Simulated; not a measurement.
# TlO2: from a guess to a relaxed structure

Aim: relax a trial structure of TlO2 and see where it ends.

Computed with an electronic-structure code (DFT PBE, scalar-relativistic, plane waves, PAW, unless a step's input says otherwise).

**1. The starting structure**

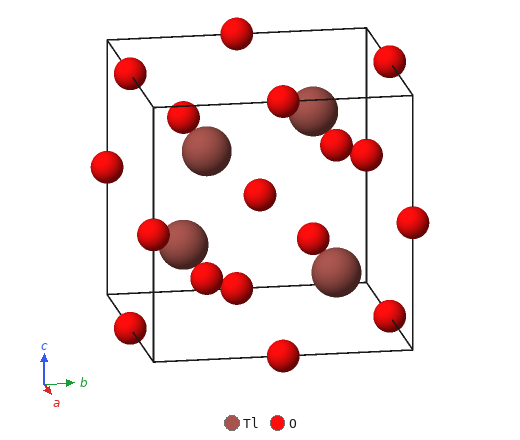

The starting structure, seen slightly off an axis (thallium brown, oxygen red). The cell drawn here is the conventional one.

Coordinates:

```cif
data_structure
_symmetry_space_group_name_H-M 'P 1'
_symmetry_Int_Tables_number 1
_cell_length_a 4.4571
_cell_length_b 4.4571
_cell_length_c 4.4571
_cell_angle_alpha 60.000
_cell_angle_beta 60.000
_cell_angle_gamma 60.000
_cell_volume 62.61
loop_
_atom_site_label
_atom_site_type_symbol
_atom_site_fract_x
_atom_site_fract_y
_atom_site_fract_z
_atom_site_occupancy
Tl1 Tl 0.75000 0.75000 0.75000 1
O1 O 0.50000 0.50000 0.50000 1
O2 O 0.25000 0.25000 0.25000 1
```

The cell is invented: random cell by space group and Wyckoff sites (F-43m, No. 216). Its size is a rough estimate.

**2. The guess as it stands, on a coarse mesh**

input.yaml reads:

```yaml
crystal:
  lattice:
    - [0.0, 3.15162348, 3.15162348]
    - [3.15162348, 0.0, 3.15162348]
    - [3.15162348, 3.15162348, 0.0]
  atoms:
    - { symbol: Tl, position: [0.75, 0.75, 0.75] }
    - { symbol: O, position: [0.5, 0.5, 0.5] }
    - { symbol: O, position: [0.25, 0.25, 0.25] }
basis:
  ecutwfc: 420
kpoints:
  mp_grid: { grid: [6, 6, 6] }
hamiltonian:
  xc: pbe
scf:
  occupations: { method: gaussian, width: 0.1 }
  lower_state_search: "off"
output:
  forces: true
  stress: true
  eigenvalues: true
```

The run is started by

```
> dft run input.yaml --threads 1 --pin off --max-ram 2048MiB --backend cpu --events-out ev --progress --plain --runs-dir out
```

What it wrote (excerpt; [...] marks lines left out):

```text
Warning: RAYON_NUM_THREADS=1 ignored (pool sized by the plan → 1); use --threads N
[...]
Pseudopotentials: kind: paw
Pseudopotential: Tl, paw, valence charge 13, recommended cutoff 420 eV (normal), Tl.paw
Pseudopotential: O, paw, valence charge 6, recommended cutoff 420 eV (normal), O.paw
Functional definition: PBE
[...]
Crystal: 3 atoms, lattice volume = 62.608 Å³
Basis set: ecut = 420 eV, 1243 PW (Γ), exchange–correlation on 60×60×60 points (8 copies of the dense FFT grid, shifted against one another)
Bands: 17, of which v1, the nominal top of the filled ones, is band 13 counted from 1 (12 counted from 0)
Symmetry: 24 space group operations
Space group: F-43m (ITA 216), of the structure as read, at distance tolerance 4.0e-5 Å
k-points: 16 of 216 (time reversal used)
[...]
SCF iter   1: F=—  HF=-12571.408370 eV  |F-HF|=—  |Δ(HF+E_count)|=         —  Δρ=2.00e-2  dr2=3.64e-1  ethr=1.77e-3  ⟨swp⟩=5.9  Hψ=1205  notcnv=0
[...]
SCF iter   7: F=-12571.387601 eV  HF=-12571.387601 eV  |F-HF|=2.35e-8  |Δ(HF+E_count)|=   6.13e-7  Δρ=6.92e-6  dr2=3.63e-8  ethr=4.00e-10  ⟨swp⟩=5.5  Hψ=1202  notcnv=0
[...]
SCF converged after 7 iterations
Free energy (F): -12571.387601 eV
[...]
E sigma→0 (E₀):  -12571.361651 eV
Entropy (-TS):   -0.051902 eV (-17.301 meV/atom)
Fermi energy:    2.993738 eV
[...]
--- Forces (eV/Å), atoms counted from 1 ---
  atom   1  Tl     0.00000000    -0.00000000     0.00000000
  atom   2  O     -0.00000000     0.00000000    -0.00000000
  atom   3  O      0.00000000    -0.00000000    -0.00000000
[...]
--- Stress (GPa, compression-positive) ---
      -12.311558       0.000000      -0.000000
       -0.000000     -12.311558       0.000000
       -0.000000       0.000000     -12.311558
  P = ⅓ Tr σ = -12.3116 GPa (-123.116 kbar)
--- Band table (eV; the first three rows and the last of 16) ---
  k-point 0: bands = ["-13.4089", "-12.0442", "-6.7605", "-6.7605", "-6.7605", "-6.6762", "-6.6762", "-0.1925", "1.5906", "1.5906", "1.5906", "2.5215", "2.5215", "2.5215", "10.6978", "10.6978", "10.6978"]
[...]
```

It took 1.3 s on 1 thread of Arm Neoverse V2, shared host; peak memory 0.29 GiB.

The probe gives pressure -12.3 GPa, largest force 0.00 eV/Å, gap on this mesh none (metal). A guess like this is first relaxed loosely on the coarse mesh.

**3. Rough relaxation on the coarse mesh**

Edit input.yaml of step 2 so:

```diff
@@ -22 +22,6 @@
   eigenvalues: true
+relax:
+  adjacent_minimum: "off"
+  f_tol: 0.04
+  max_steps: 70
+  cell: { stress_tol: 0.4 }
```

The run is started by

```
> dft run input.yaml --threads 1 --pin off --max-ram 2048MiB --backend cpu --events-out ev --progress --plain --runs-dir out
```

What it wrote:

```text
Warning: RAYON_NUM_THREADS=1 ignored (pool sized by the plan → 1); use --threads N
Engine: dft, aarch64-unknown-linux-gnu
[... 4 set-up lines as earlier in the session ...]
  parameter kappa = 0.804
  parameter beta = 0.06672455060314922
  exchange = pbe_x(kappa = kappa, mu = beta*pi^2/3)
  correlation = pbe_c(beta = beta)
Crystal: 3 atoms, lattice volume = 62.608 Å³
Basis set: ecut = 420 eV, 1243 PW (Γ), exchange–correlation on 60×60×60 points (8 copies of the dense FFT grid, shifted against one another)
Bands: 17, of which v1, the nominal top of the filled ones, is band 13 counted from 1 (12 counted from 0)
[... 2 set-up lines as earlier in the session ...]
k-points: 16 of 216 (time reversal used)
Non-local potential: Tl, projectors of the file, l = 0: 2, l = 1: 2, l = 2: 2, l = 3: 1
Non-local potential: O, projectors of the file, l = 0: 2, l = 1: 2, l = 2: 1
PAW form: soft (Blöchl's): semilocal exchange-correlation on the pseudo side does not see the compensation charge
PAW one-centre angular grid: Tl, 590 points (default); XC on 64 Gauss nodes
PAW one-centre angular grid: O, 110 points (default); XC on 64 Gauss nodes
Initial density: superposition of atomic densities (neutral atoms: chi_scale 0, normalization atom), corrected by the library's trained network
Initial wavefunctions: pseudopotential atomic-orbital guess
Functional: x = pbe(κ = 0.804, μ = 0.2195149727645171), c = pbe(β = 0.06672455060314922)
SCF iter   1: F=—  HF=-12571.408370 eV  |F-HF|=—  |Δ(HF+E_count)|=         —  Δρ=2.00e-2  dr2=3.64e-1  ethr=1.77e-3  ⟨swp⟩=5.9  Hψ=1205  notcnv=0
preconditioner: auto → LDOS  [metal: Δε(μ)=0.007 eV  Ē_g=11.443 eV  σ=0.100 eV  W_gap=0.04  n_scr=14 (ndim 8)  ℏωp=23.5 eV  f_vac=0.082  D(μ)=9.02/eV (n_scr^D=136)  β→1.0]
SCF iter   2: F=—  HF=-12571.396806 eV  |F-HF|=—  |Δ(HF+E_count)|=   1.16e-2  Δρ=1.35e-2  dr2=1.66e-1  ethr=1.46e-3  ⟨swp⟩=1.2  Hψ=403  notcnv=0
SCF iter   3: F=—  HF=-12571.389800 eV  |F-HF|=—  |Δ(HF+E_count)|=   7.01e-3  Δρ=6.15e-3  dr2=3.40e-2  ethr=6.62e-4  ⟨swp⟩=1.0  Hψ=272  notcnv=0
SCF iter   4: F=—  HF=-12571.387428 eV  |F-HF|=—  |Δ(HF+E_count)|=   2.37e-3  Δρ=8.38e-4  dr2=5.17e-4  ethr=1.36e-4  ⟨swp⟩=1.0  Hψ=272  notcnv=0
SCF iter   5: F=—  HF=-12571.387600 eV  |F-HF|=—  |Δ(HF+E_count)|=   1.72e-4  Δρ=1.53e-4  dr2=8.46e-6  ethr=2.07e-6  ⟨swp⟩=2.2  Hψ=343  notcnv=0
SCF iter   6: F=—  HF=-12571.387601 eV  |F-HF|=—  |Δ(HF+E_count)|=   4.70e-7  Δρ=2.98e-5  dr2=4.92e-7  ethr=3.38e-8  ⟨swp⟩=2.3  Hψ=409  notcnv=0
SCF iter   7: F=-12571.387601 eV  HF=-12571.387601 eV  |F-HF|=2.33e-8  |Δ(HF+E_count)|=   6.12e-7  Δρ=6.91e-6  dr2=3.62e-8  ethr=4.00e-10  ⟨swp⟩=5.5  Hψ=1201  notcnv=0
SCF 1 converged in 7 iterations: F = -12571.387601 eV  dr2 = 3.62e-8
relax step   1: F+E_penalty+E_count = -12571.38760145 eV  Δ(F+E_penalty+E_count) = +0.000e0 eV  max|allowed force component| = 2.529e-16 eV/Å  Δτ_max = 0.0000 Å  P = -12.312 GPa  Ω = 62.608 Å³  (7 SCF iters, dr2 threshold 1.00e-7 eV, accepted)
Crystal: 3 atoms, lattice volume = 53.891 Å³
Basis set: ecut = 420 eV, 1067 PW (Γ), exchange–correlation on 60×60×60 points (8 copies of the dense FFT grid, shifted against one another)
Initial density: handed on by an earlier stage of this run
Initial wavefunctions: those handed on with the density
iter 1 solved again at ethr=6.22e-5 eV; its pass at ethr=3.10e-3 eV (dr2=1.55e-2 eV) is discarded
SCF iter   1: F=—  HF=-12572.090561 eV  |F-HF|=—  |Δ(HF+E_count)|=         —  Δρ=6.07e-3  dr2=1.52e-2  ethr=6.22e-5  ⟨swp⟩=1.0  Hψ=1606  notcnv=0
preconditioner: auto → LDOS  [metal: Δε(μ)=0.023 eV  Ē_g=12.134 eV  σ=0.100 eV  W_gap=0.13  n_scr=14 (ndim 8)  ℏωp=25.3 eV  f_vac=0.052  D(μ)=8.66/eV (n_scr^D=136)  β→1.0]
SCF iter   2: F=—  HF=-12572.089482 eV  |F-HF|=—  |Δ(HF+E_count)|=   1.08e-3  Δρ=2.53e-3  dr2=3.83e-3  ethr=6.09e-5  ⟨swp⟩=2.0  Hψ=404  notcnv=0
SCF iter   3: F=—  HF=-12572.088998 eV  |F-HF|=—  |Δ(HF+E_count)|=   4.84e-4  Δρ=1.55e-3  dr2=1.75e-3  ethr=1.53e-5  ⟨swp⟩=2.0  Hψ=368  notcnv=0
SCF iter   4: F=—  HF=-12572.088921 eV  |F-HF|=—  |Δ(HF+E_count)|=   7.74e-5  Δρ=1.08e-3  dr2=8.89e-4  ethr=7.00e-6  ⟨swp⟩=1.0  Hψ=272  notcnv=0
SCF iter   5: F=—  HF=-12572.088856 eV  |F-HF|=—  |Δ(HF+E_count)|=   6.49e-5  Δρ=2.97e-4  dr2=6.47e-5  ethr=3.56e-6  ⟨swp⟩=1.0  Hψ=272  notcnv=0
SCF iter   6: F=—  HF=-12572.088851 eV  |F-HF|=—  |Δ(HF+E_count)|=   4.63e-6  Δρ=4.45e-5  dr2=1.53e-6  ethr=2.59e-7  ⟨swp⟩=1.0  Hψ=272  notcnv=0
SCF iter   7: F=-12572.088851 eV  HF=-12572.088852 eV  |F-HF|=3.84e-8  |Δ(HF+E_count)|=   3.24e-7  Δρ=1.16e-5  dr2=6.77e-8  ethr=1.20e-9  ⟨swp⟩=5.0  Hψ=1174  notcnv=0
SCF 2 converged in 7 iterations: F = -12572.088851 eV  dr2 = 6.77e-8
relax step   2: F+E_penalty+E_count = -12572.08885147 eV  Δ(F+E_penalty+E_count) = -7.013e-1 eV  max|allowed force component| = 2.953e-16 eV/Å  Δτ_max = 0.0000 Å  P = -12.186 GPa  Ω = 53.891 Å³  energy of the carried Pulay correction = +2.436e-2 eV  (7 SCF iters, dr2 threshold 3.00e-7 eV, accepted)
Crystal: 3 atoms, lattice volume = 46.023 Å³
Basis set: ecut = 420 eV, 893 PW (Γ), exchange–correlation on 60×60×60 points (8 copies of the dense FFT grid, shifted against one another)
iter 1 solved again at ethr=1.03e-4 eV; its pass at ethr=3.10e-3 eV (dr2=2.58e-2 eV) is discarded
SCF iter   1: F=—  HF=-12572.642262 eV  |F-HF|=—  |Δ(HF+E_count)|=         —  Δρ=8.59e-3  dr2=2.55e-2  ethr=1.03e-4  ⟨swp⟩=1.0  Hψ=1628  notcnv=0
preconditioner: auto → LDOS  [metal: Δε(μ)=0.052 eV  Ē_g=12.977 eV  σ=0.100 eV  W_gap=0.28  n_scr=14 (ndim 8)  ℏωp=27.4 eV  f_vac=0.030  D(μ)=7.07/eV (n_scr^D=112)  β→1.0]
SCF iter   2: F=—  HF=-12572.636938 eV  |F-HF|=—  |Δ(HF+E_count)|=   5.32e-3  Δρ=3.00e-3  dr2=2.97e-3  ethr=1.02e-4  ⟨swp⟩=2.0  Hψ=512  notcnv=0
SCF iter   3: F=—  HF=-12572.636285 eV  |F-HF|=—  |Δ(HF+E_count)|=   6.52e-4  Δρ=7.79e-4  dr2=2.91e-4  ethr=1.19e-5  ⟨swp⟩=2.0  Hψ=374  notcnv=0
SCF iter   4: F=—  HF=-12572.636263 eV  |F-HF|=—  |Δ(HF+E_count)|=   2.24e-5  Δρ=3.31e-4  dr2=6.20e-5  ethr=1.17e-6  ⟨swp⟩=2.1  Hψ=378  notcnv=0
SCF iter   5: F=—  HF=-12572.636261 eV  |F-HF|=—  |Δ(HF+E_count)|=   2.53e-6  Δρ=1.52e-4  dr2=1.38e-5  ethr=2.48e-7  ⟨swp⟩=2.4  Hψ=477  notcnv=0
SCF iter   6: F=—  HF=-12572.636260 eV  |F-HF|=—  |Δ(HF+E_count)|=   5.47e-7  Δρ=1.01e-4  dr2=6.08e-6  ethr=5.54e-8  ⟨swp⟩=1.0  Hψ=272  notcnv=0
SCF iter   7: F=-12572.636259 eV  HF=-12572.636259 eV  |F-HF|=1.41e-7  |Δ(HF+E_count)|=   5.81e-7  Δρ=1.84e-5  dr2=1.85e-7  ethr=1.20e-9  ⟨swp⟩=3.0  Hψ=927  notcnv=0
SCF 3 converged in 7 iterations: F = -12572.636259 eV  dr2 = 1.85e-7
relax step   3: F+E_penalty+E_count = -12572.63625927 eV  Δ(F+E_penalty+E_count) = -5.474e-1 eV  max|allowed force component| = 2.914e-16 eV/Å  Δτ_max = 0.0000 Å  P = -7.970 GPa  Ω = 46.023 Å³  energy of the carried Pulay correction = +4.971e-2 eV  (7 SCF iters, dr2 threshold 3.00e-7 eV, accepted)
[... 12 lines left out ...]
relax step   4: F+E_penalty+E_count = -12572.76528844 eV  Δ(F+E_penalty+E_count) = -1.290e-1 eV  max|allowed force component| = 1.237e-16 eV/Å  Δτ_max = 0.0000 Å  P = +5.817 GPa  Ω = 38.961 Å³  energy of the carried Pulay correction = +7.582e-2 eV  (7 SCF iters, dr2 threshold 3.00e-7 eV, accepted)
[... 12 lines left out ...]
relax step   5: F+E_penalty+E_count = -12572.79360204 eV  Δ(F+E_penalty+E_count) = -2.831e-2 eV  max|allowed force component| = 2.523e-16 eV/Å  Δτ_max = 0.0000 Å  P = +0.113 GPa  Ω = 41.028 Å³  energy of the carried Pulay correction = +6.781e-2 eV  (7 SCF iters, dr2 threshold 3.00e-7 eV, accepted)
[... 12 lines left out ...]
relax step   6: F+E_penalty+E_count = -12572.78125264 eV  Δ(F+E_penalty+E_count) = +1.235e-2 eV  max|allowed force component| = 2.899e-16 eV/Å  Δτ_max = 0.0000 Å  P = -0.464 GPa  Ω = 41.028 Å³  stress off target by 4.64e-1 GPa  SCF on the basis re-selected at this cell (its energy is not comparable with the rows above)  (7 SCF iters)
[... 10 lines left out ...]
relax step   7: F+E_penalty+E_count = -12572.78226426 eV  Δ(F+E_penalty+E_count) = -1.012e-3 eV  max|allowed force component| = 2.429e-16 eV/Å  Δτ_max = 0.0000 Å  P = +0.017 GPa  Ω = 40.836 Å³  energy of the carried Pulay correction = +7.421e-4 eV  (5 SCF iters, dr2 threshold 3.00e-7 eV, accepted)
iter 1 solved again at ethr=4.94e-7 eV; its pass at ethr=3.10e-3 eV (dr2=1.23e-4 eV) is discarded
SCF iter   1: F=—  HF=-12572.781687 eV  |F-HF|=—  |Δ(HF+E_count)|=         —  Δρ=3.54e-5  dr2=2.07e-7  ethr=4.94e-7  ⟨swp⟩=3.1  Hψ=1927  notcnv=0
eigensolver tolerance schedule: the retry pair's looser diagonalisation over-reported the residual by 593.84 of it (diagonalisation noise at 0.10 of the residual, at the tolerance the schedule requests for it); recorded, not acted on — ethr = c·dr2/N_el stays at c = 1.0e-1
preconditioner: auto → LDOS  [metal: Δε(μ)=0.046 eV  Ē_g=13.613 eV  σ=0.100 eV  W_gap=0.25  n_scr=14 (ndim 8)  ℏωp=29.1 eV  f_vac=0.020  D(μ)=5.67/eV (n_scr^D=88)  β→1.0]
SCF iter   2: F=—  HF=-12572.781689 eV  |F-HF|=—  |Δ(HF+E_count)|=   1.08e-6  Δρ=1.37e-5  dr2=7.90e-8  ethr=8.30e-10  ⟨swp⟩=2.1  Hψ=478  notcnv=0
SCF iter   3: F=—  HF=-12572.781689 eV  |F-HF|=—  |Δ(HF+E_count)|=   4.03e-9  Δρ=8.86e-6  dr2=4.08e-8  ethr=3.16e-10  ⟨swp⟩=1.0  Hψ=272  notcnv=0
SCF iter   4: F=—  HF=-12572.781689 eV  |F-HF|=—  |Δ(HF+E_count)|=   5.04e-9  Δρ=5.68e-6  dr2=1.44e-8  ethr=1.63e-10  ⟨swp⟩=1.0  Hψ=272  notcnv=0
SCF iter   5: F=-12572.781689 eV  HF=-12572.781689 eV  |F-HF|=7.57e-10  |Δ(HF+E_count)|=  4.35e-10  Δρ=1.50e-6  dr2=1.01e-9  ethr=7.68e-12  ⟨swp⟩=2.9  Hψ=887  notcnv=0
SCF 8 converged in 5 iterations: F = -12572.781689 eV  dr2 = 1.01e-9
relax step   8: F+E_penalty+E_count = -12572.78168850 eV  Δ(F+E_penalty+E_count) = +5.758e-4 eV  max|allowed force component| = 2.866e-16 eV/Å  Δτ_max = 0.0000 Å  P = -0.006 GPa  Ω = 40.836 Å³  stress off target by 5.67e-3 GPa  SCF on the basis re-selected at this cell (its energy is not comparable with the rows above)  (5 SCF iters)
basis re-selected at this cell: Δ(F+E_penalty+E_count) = +5.758e-4 eV, ΔP = -0.023 GPa vs the last step (what re-selecting the basis moved, of the pressure what is left beyond the Pulay correction that the steps carried, after the strain that the cell walked since its last selection, with what the two solves' SCF thresholds leave and, on support functions, any second-order correction that the steps lacked; it is no measure of the basis error at this ecutwfc). This SCF's stress stands 5.67e-3 GPa from its target on what of the cell is left free (relax.cell.stress_tol is 4.00e-1 GPa) and its largest allowed force component is 2.87e-16 eV/Å (relax.f_tol is 4.00e-2 eV/Å): within both
SCF converged after 5 iterations
Free energy (F): -12572.781689 eV
Harris-Foulkes:  -12572.781689 eV  (|F-HF|=7.57e-10)
Internal energy: -12572.753365 eV  (E = F + TS)
E sigma→0 (E₀):  -12572.767527 eV
Entropy (-TS):   -0.028324 eV (-9.441 meV/atom)
Fermi energy:    8.522514 eV
--- Per-component energies (eV) ---
  E_band       = 15.534455
  E_kinetic    = 680.789619
  E_local      = -1378.026609  (includes V_loc(G=0)·N_el)
  E_nonlocal   = 415.923954
  E_hartree    = 487.025579
  E_xc         = -371.685497
  E_vxc        = -322.373007  (∫ρ·V_xc dr)
  E_paw        = -10486.714701  (= ΣΔE_a)
  E_vpaw       = -354.835291  (= ΣTr[D̂ρ^β])
  E_aug_tail   = 0.004620  (compensation charges beyond the density's cutoff)
  E_ewald      = -1920.070330
  E_smearing   = -0.028324  (= −TS)
  E_closure    = -0.000000  (closes the sum)
  Σ components = -12572.781689   (vs F -12572.781689, Δ=0.00e0)
--- Forces (eV/Å), atoms counted from 1 ---
  atom   1  Tl     0.00000000     0.00000000    -0.00000000
  atom   2  O     -0.00000000     0.00000000     0.00000000
  atom   3  O      0.00000000    -0.00000000    -0.00000000
  max |Σ_I F_I| component: 4.57e-17 eV/Å
--- Stress (GPa, compression-positive) ---
       -0.005672      -0.000000      -0.000000
       -0.000000      -0.005672       0.000000
       -0.000000       0.000000      -0.005672
  P = ⅓ Tr σ = -0.0057 GPa (-0.057 kbar)
--- Band table (eV; the first three rows and the last of 16) ---
  k-point 0: bands = ["-10.0362", "-6.6293", "-1.9832", "-1.9832", "-1.9832", "-1.5956", "-1.5956", "5.8248", "6.1209", "6.1209", "6.1209", "7.5543", "7.5543", "7.5543", "18.5979", "18.5979", "18.5979"]
  k-point 1: bands = ["-9.8849", "-6.8017", "-1.9461", "-1.9461", "-1.8577", "-1.6149", "-1.6149", "4.5816", "5.9834", "5.9834", "6.4160", "7.7282", "7.7282", "8.7163", "16.9589", "18.0887", "18.0887"]
  k-point 2: bands = ["-9.5337", "-7.1745", "-1.9210", "-1.9210", "-1.5976", "-1.5976", "-1.5551", "2.9708", "5.7654", "5.7654", "7.3418", "7.9938", "7.9938", "9.8961", "14.8664", "17.3841", "17.3841"]
  k-point 15: bands = ["-9.0236", "-7.7723", "-1.7389", "-1.6195", "-1.5867", "-1.4196", "-1.2263", "2.5580", "3.9266", "5.5962", "6.7072", "8.5260", "8.7060", "10.1741", "14.3808", "17.5215", "17.7296"]
--- Relaxed structure (6 steps of the walk, 6 accepted, 2 SCFs on fresh bases) ---
  F+E_penalty+E_count = -12572.78168850 eV   max|allowed force component| = 2.866e-16 eV/Å   (the final SCF, on the basis selected at the relaxed cell)
  cell:  # Å, volume = 40.8357 Å³
    - [5.847191429593258e-33, 2.7331916342697102, 2.7331916342697102]
    - [2.7331916342697102, 9.555109839251252e-34, 2.7331916342697102]
    - [2.7331916342697102, 2.7331916342697102, -1.5794383620991447e-33]
  atoms:
    - { symbol: Tl, position: [0.75, 0.75, 0.75] }
    - { symbol: O, position: [0.5, 0.5, 0.5] }
    - { symbol: O, position: [0.25, 0.25, 0.25] }
```

Run time: 11 s. Hardware: 1 thread of Arm Neoverse V2, shared host; peak memory 0.31 GiB.

Step by step:

| step | E - E(step 1) (eV/cell) | largest force component (eV/Å) | pressure (GPa) | volume (Å³) |
| --- | --- | --- | --- | --- |
| 1 | 0.0000 | 0.0000 | -12.31 | 62.61 |
| 2 | -0.7013 | 0.0000 | -12.19 | 53.89 |
| 3 | -1.2487 | 0.0000 | -7.97 | 46.02 |
| 4 | -1.3777 | 0.0000 | 5.82 | 38.96 |
| 5 | -1.4060 | 0.0000 | 0.11 | 41.03 |
| 6 | -1.3937 | 0.0000 | -0.46 | 41.03 |
| 7 | -1.3947 | 0.0000 | 0.02 | 40.84 |
| 8 | -1.3941 | 0.0000 | -0.01 | 40.84 |

Step 1 is the start. Steps 6, 8 each repeat the geometry before them on a plane-wave basis chosen anew, so the energy can jump there without any move.

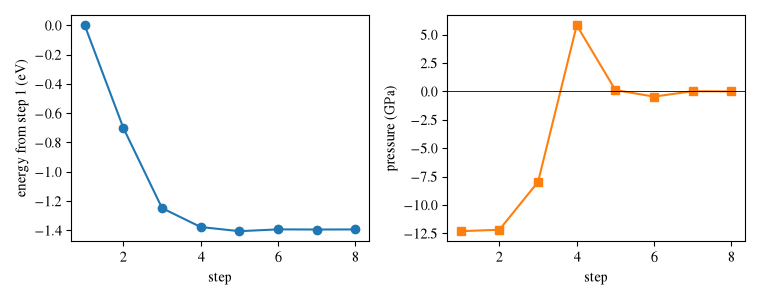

Energy and pressure along the relaxation.

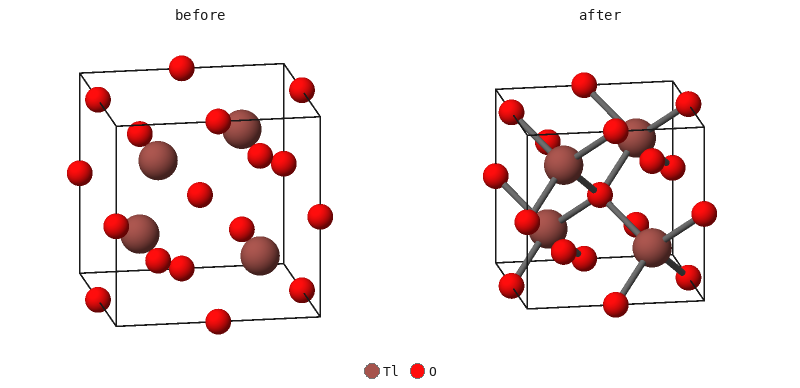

The structure before (left) and after (right) the relaxation, drawn at the same scale.

Lengths and angles in the start's conventional setting:

|  | before | after | change |
| --- | --- | --- | --- |
| a (Å) | 6.303 | 5.466 | -13.3 % |
| b (Å) | 6.303 | 5.466 | -13.3 % |
| c (Å) | 6.303 | 5.466 | -13.3 % |
| volume (Å³/atom) | 20.87 | 13.61 | -34.8 % |
| shortest distance (Å) | 2.729 | 2.367 | -13.3 % |
| space group (0.01 Å) | F-43m | F-43m | same |

Forces and stress were held to the start's 24 operations: a distortion of lower symmetry was not tested.

(Part 1 of 2 ends here.)
